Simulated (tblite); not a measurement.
# One shape, several levels: singlet C2H2F3O+

Wanted: a comparison of 3 runs (GFN1-xTB, GFN2-xTB, IPEA1-xTB) of singlet C2H2F3O+. 

The results are computed with tblite 0.8.0.

12 further runs of the same task are left out: 12 set aside as unsound or not needed.

### 1 Starting point

The species is C2H2F3O+ (8 atoms), meant as a singlet with charge +1. As SMILES of the parent species, `[O]C(F)C(F)F`. The shape is that of a GFN2-xTB optimisation. This is one conformer, not always the lowest. That shape belongs to the parent species and isn't relaxed for this state.

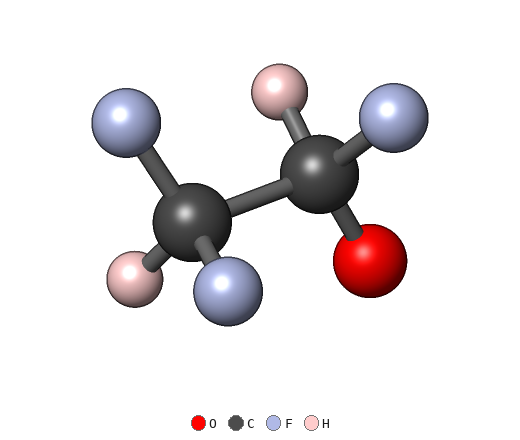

The structure, seen from a chosen angle (oxygen red, carbon dark grey, fluorine light blue, hydrogen pink).

### 2 Energy and forces at GFN1-xTB (run 1)

Contents of start.xyz:

```xyz
8

O     -1.191550    -1.196790     0.590230
C     -0.608840    -0.094030     0.578540
F     -1.387510     1.020470     0.288880
C      0.603630    -0.043380    -0.515810
F      1.378360     1.020750    -0.296610
F      0.072760     0.069450    -1.725270
H     -0.053050     0.193500     1.510960
H      1.186200    -0.969970    -0.430920
```

Contents of job.py:

```python
# GFN1-xTB energy and gradient with ASE
import json
import numpy as np
from ase.io import read
from tblite.ase import TBLite
from ase.units import kJ, mol as mol_
from ase.units import Debye

atoms = read("start.xyz")
start = atoms.get_positions()

atoms.calc = TBLite(method="GFN1-xTB", charge=1, accuracy=0.1)
print(f"Potential energy: {atoms.get_potential_energy() / (kJ / mol_):.6f} kJ/mol")
print(f"Dipole: {np.linalg.norm(atoms.get_dipole_moment()) / Debye:.4f} D")
for a, q in zip(atoms, atoms.get_charges()):
    print(f"{a.symbol}{a.index + 1} {q:+.4f}")
print("Forces (eV/angstrom):")
for a, F in zip(atoms, atoms.get_forces()):
    print(f"{a.symbol:<2} {F[0]:11.6f} {F[1]:11.6f} {F[2]:11.6f}")
json.dump(dict(energy=atoms.get_potential_energy(), forces=atoms.get_forces().tolist(), dipole=atoms.get_dipole_moment().tolist(), charges=atoms.get_charges().tolist(),
               symbols=atoms.get_chemical_symbols(), start=start.tolist(), final=atoms.positions.tolist()), open("results.json", "w"))
```

Started as:

```console
$ python job.py
```

Log:

```text
------------------------------------------------------------
  cycle        total energy    energy error   density error
------------------------------------------------------------
      1     -24.06925897603  -2.4156322E+01   6.0765155E-01
      2     -24.61461676970  -5.4535779E-01   3.7882019E-01
      3     -24.69348237991  -7.8865610E-02   2.0952008E-01
      4     -24.66106609072   3.2416289E-02   1.7282111E-01
      5     -24.72292507157  -6.1858981E-02   2.3894152E-02
      6     -24.72443141365  -1.5063421E-03   3.3490278E-03
      7     -24.72445737687  -2.5963223E-05   1.1667413E-03
      8     -24.72446038023  -3.0033613E-06   3.4479986E-04
      9     -24.72446043262  -5.2384362E-08   1.8974593E-04
     10     -24.72446049852  -6.5907152E-08   3.4273628E-05
     11     -24.72446050017  -1.6428778E-09   2.3416972E-05
     12     -24.72446050163  -1.4660237E-09   3.6650237E-06
     13     -24.72446050167  -3.7676529E-11   2.3268348E-07
------------------------------------------------------------

 total:                                   0.012 sec
Potential energy: -64914.062116 kJ/mol
Dipole: 3.3245 D
O1 -0.2524
C2 +0.5269
F3 -0.1198
C4 +0.5337
F5 -0.1035
F6 -0.0636
H7 +0.2794
H8 +0.1993
Forces (eV/angstrom):
O     1.717217    2.570775   -0.228247
C    -4.549261   -1.276253    0.745800
F     1.161490   -1.262256    0.192702
C     2.463496    1.537679   -2.697195
F    -1.244129   -1.241017    0.028074
F     0.107008   -0.147209    1.913829
H     0.457797    0.055905   -0.175714
H    -0.113617   -0.237625    0.220752
```

Run time: 3.3 s. Hardware: 1 thread of Intel Xeon at 2.50GHz (Skylake/Cascade Lake), shared host; peak memory 0.09 GiB.

### 3 Energy and gradient at GFN2-xTB (run 2)

Contents of geom.xyz:

```xyz
8

O     -1.191550    -1.196790     0.590230
C     -0.608840    -0.094030     0.578540
F     -1.387510     1.020470     0.288880
C      0.603630    -0.043380    -0.515810
F      1.378360     1.020750    -0.296610
F      0.072760     0.069450    -1.725270
H     -0.053050     0.193500     1.510960
H      1.186200    -0.969970    -0.430920
```

Contents of script.py:

```python
import json
import numpy as np
from tblite.interface import Calculator
from tblite.interface import symbols_to_numbers

symbols = list(map(str, np.loadtxt("geom.xyz", skiprows=2, usecols=0, dtype=str, ndmin=1)))
numbers = np.array(symbols_to_numbers(symbols))
positions = np.loadtxt("geom.xyz", skiprows=2, usecols=(1, 2, 3), ndmin=2) / 0.529177210903

calculator = Calculator("GFN2-xTB", numbers, positions, charge=1, uhf=0)
calculator.set("accuracy", 0.1)
wfn = calculator.singlepoint()

print(f"Energy: {wfn.get('energy'):.8f} Eh")
eps = np.atleast_2d(wfn.get("orbital-energies")) * 27.211386
occ = np.atleast_2d(wfn.get("orbital-occupations"))
filled = occ.sum(axis=0) if eps.shape[0] == 1 else occ[0]
homo = np.nonzero(filled > 0.5)[0].max()
print("  MO   occupation   energy/eV")
for i in range(max(0, homo - 4), min(eps.shape[1], homo + 5)):
    print(f"{i + 1:4d} {filled[i]:10.4f} {eps[0, i]:12.4f}")
mu = wfn.get("dipole") * 2.541746
print(f"Dipole moment: {np.linalg.norm(mu):.4f} D, components " + " ".join(f"{c:.4f}" for c in mu))
q = wfn.get("charges")
g = wfn.get("gradient")
print("atom     charge      dE/dx        dE/dy        dE/dz   (Eh/bohr)")
for i, s in enumerate(symbols):
    print(f"{s:<2}{i + 1:<3} {q[i]:9.4f} {g[i, 0]:12.7f} {g[i, 1]:12.7f} {g[i, 2]:12.7f}")
print(f"gradient norm {np.linalg.norm(g):.6f} Eh/bohr")
out = {k: np.asarray(wfn.get(k)).tolist() for k in ("energy", "gradient", "charges", "dipole", "orbital-energies", "orbital-occupations")}
out.update(symbols=symbols, positions=(positions * 0.529177210903).tolist())
json.dump(out, open("results.json", "w"))
```

Started as:

```console
$ python script.py
```

Log:

```text
------------------------------------------------------------
  cycle        total energy    energy error   density error
------------------------------------------------------------
      1     -22.59838039778  -2.2690950E+01   2.2585450E-01
      2     -22.82453769508  -2.2615730E-01   1.2386987E-01
      3     -22.86351046211  -3.8972767E-02   6.6040036E-02
      4     -22.87011636002  -6.6058979E-03   5.4220564E-02
      5     -22.88158537648  -1.1469016E-02   1.0490820E-02
      6     -22.88181616932  -2.3079285E-04   3.0343731E-03
      7     -22.88183586710  -1.9697773E-05   1.4158006E-03
      8     -22.88184328690  -7.4198058E-06   6.1875782E-04
      9     -22.88184510574  -1.8188356E-06   1.2961045E-04
     10     -22.88184515528  -4.9544493E-08   5.6126541E-05
     11     -22.88184515923  -3.9504151E-09   2.6086493E-05
     12     -22.88184516071  -1.4747563E-09   1.1234775E-05
     13     -22.88184516092  -2.1551116E-10   2.2889170E-06
     14     -22.88184516092   4.6931348E-12   1.5745042E-06
------------------------------------------------------------

 total:                                   0.008 sec
Energy: -22.88184516 Eh
  MO   occupation   energy/eV
  14     2.0000     -21.9974
  15     2.0000     -21.5687
  16     2.0000     -21.3921
  17     2.0000     -21.1422
  18     2.0000     -20.5741
  19     0.0000     -19.4967
  20     0.0000      -9.3262
  21     0.0000      -7.5463
  22     0.0000      -6.2714
Dipole moment: 3.0479 D, components 2.0634 -1.0483 1.9833
atom     charge      dE/dx        dE/dy        dE/dz   (Eh/bohr)
O 1     -0.0754   -0.0204712   -0.0332496    0.0004509
C 2      0.3110    0.0672253    0.0215684   -0.0062157
F 3     -0.0611   -0.0128224    0.0134587   -0.0032908
C 4      0.3301   -0.0396563   -0.0257266    0.0392707
F 5     -0.0365    0.0165143    0.0161051    0.0017119
F 6      0.0031   -0.0009736    0.0016330   -0.0263388
H 7      0.3069   -0.0085443   -0.0009808   -0.0021364
H 8      0.2219   -0.0012719    0.0071917   -0.0034517
gradient norm 0.109805 Eh/bohr
```

Wall time 0.39 s (1 thread of Intel Xeon at 2.50GHz (Skylake/Cascade Lake), shared host).

### 4 Energy and gradient at IPEA1-xTB (run 3)

Contents of calc.py:

```python
import json
import numpy as np
from tblite.interface import Calculator

symbols = ["O", "C", "F", "C", "F", "F", "H", "H"]
numbers = np.array([8, 6, 9, 6, 9, 9, 1, 1])
positions = np.array([
    [-1.191550, -1.196790, 0.590230],
    [-0.608840, -0.094030, 0.578540],
    [-1.387510, 1.020470, 0.288880],
    [0.603630, -0.043380, -0.515810],
    [1.378360, 1.020750, -0.296610],
    [0.072760, 0.069450, -1.725270],
    [-0.053050, 0.193500, 1.510960],
    [1.186200, -0.969970, -0.430920],
]) / 0.5291772

calculator = Calculator("IPEA1-xTB", numbers, positions, charge=1, uhf=0)
calculator.set("verbosity", 0)
calculator.set("accuracy", 0.1)
calculator.add("spin-polarization", 1.0)
sp = calculator.singlepoint()

print(f"Energy: {sp.get('energy'):.8f} Eh")
eps = np.atleast_2d(sp.get("orbital-energies")) * 27.211386
occ = np.atleast_2d(sp.get("orbital-occupations"))
filled = occ.sum(axis=0) if eps.shape[0] == 1 else occ[0]
homo = np.nonzero(filled > 0.5)[0].max()
print(f"HOMO {eps[0, homo]:.4f} eV")
if homo + 1 < eps.shape[1]:
    print(f"LUMO {eps[0, homo + 1]:.4f} eV, gap {eps[0, homo + 1] - eps[0, homo]:.4f} eV")
mu = sp.get("dipole") * 2.541746
print(f"dipole: {np.linalg.norm(mu):.4f} D, components " + " ".join(f"{c:.4f}" for c in mu))
q = sp.get("charges")
g = sp.get("gradient")
print("atom     charge      dE/dx        dE/dy        dE/dz   (Eh/bohr)")
for i, s in enumerate(symbols):
    print(f"{s:<2}{i + 1:<3} {q[i]:9.4f} {g[i, 0]:12.7f} {g[i, 1]:12.7f} {g[i, 2]:12.7f}")
print(f"gradient norm {np.linalg.norm(g):.6f} Eh/bohr")
out = {k: np.asarray(sp.get(k)).tolist() for k in ("energy", "gradient", "charges", "dipole", "orbital-energies", "orbital-occupations")}
out.update(symbols=symbols, positions=(positions * 0.529177210903).tolist())
json.dump(out, open("results.json", "w"))
```

Started as:

```console
$ python calc.py
```

Log:

```text
Energy: -26.23684736 Eh
HOMO -19.8024 eV
LUMO -18.4387 eV, gap 1.3638 eV
dipole: 3.7230 D, components 2.5767 -1.4853 2.2395
atom     charge      dE/dx        dE/dy        dE/dz   (Eh/bohr)
O 1     -0.0726   -0.0251326   -0.0365343    0.0032179
C 2      0.2867    0.0688199    0.0070433   -0.0083804
F 3     -0.0546   -0.0233905    0.0252832   -0.0031163
C 4      0.3123   -0.0471627   -0.0271651    0.0474995
F 5     -0.0049    0.0264751    0.0249426   -0.0018992
F 6      0.0141   -0.0001923    0.0047248   -0.0444631
H 7      0.2928   -0.0076387    0.0041721    0.0136673
H 8      0.2261    0.0082218   -0.0024667   -0.0065257
gradient norm 0.130200 Eh/bohr
```

It took 0.46 s on 1 thread of Intel Xeon at 2.50GHz (Skylake/Cascade Lake), shared host.

### 5 Overview of the runs

```csv
run,level,spin polarization,energy (Eh),largest force (eV/Å),wall time
1,GFN1-xTB,–,-24.724460,4.783,3.3 s
2,GFN2-xTB,–,-22.881845,3.644,0.39 s
3,IPEA1-xTB,1,-26.236847,3.715,0.46 s
```

### 6 What came out

```
                       quantity         value
            run 3: total energy  -26.23685 Eh
             run 3: HOMO energy     -19.80 eV
             run 3: LUMO energy     -18.44 eV
           run 3: HOMO–LUMO gap       1.36 eV
run 3: largest force on an atom    3.715 eV/Å
```

What this shows: Force-field and semi-empirical energies have zeros of their own, so their totals don't compare. All runs together took 4.2 s, the longest 3.3 s.
